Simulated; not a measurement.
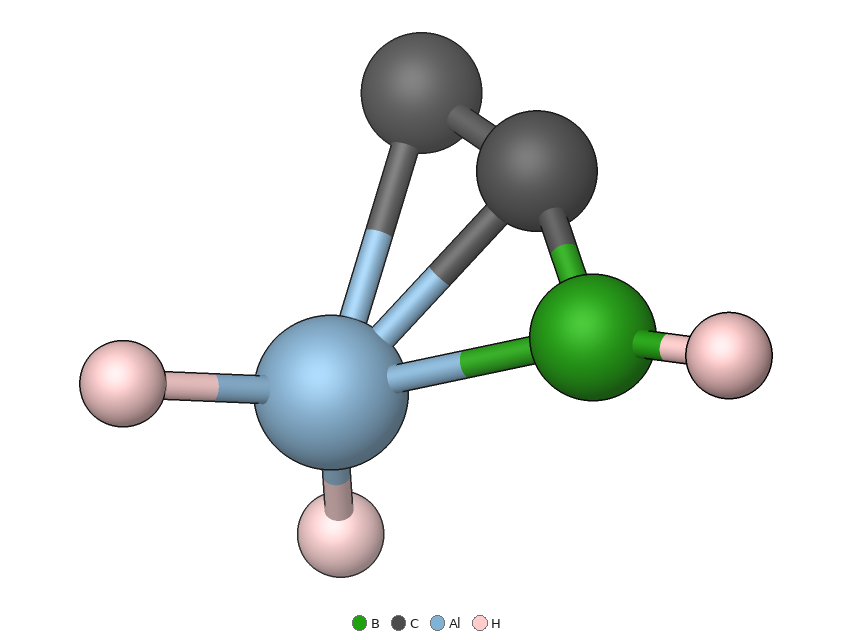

Charge −1, singlet. The geometry was computed by an optimisation with PBE0-D4/def2-TZVPD. No frequency run is at hand to confirm it as a minimum. Level of theory: RHF-CCSD(T), frozen core/def2-TZVPPD.

Computed properties:

The species is C₂H₃AlB⁻.
- T1 diagnostic: 0.017

Run time: a run of the CCSD(T)/def2-TZVPPD calculation behind this (7 atoms in its input) took 54 s of wall time on 2 threads of Arm Neoverse V2. The host was shared, so the time is rough. The program was a development build.
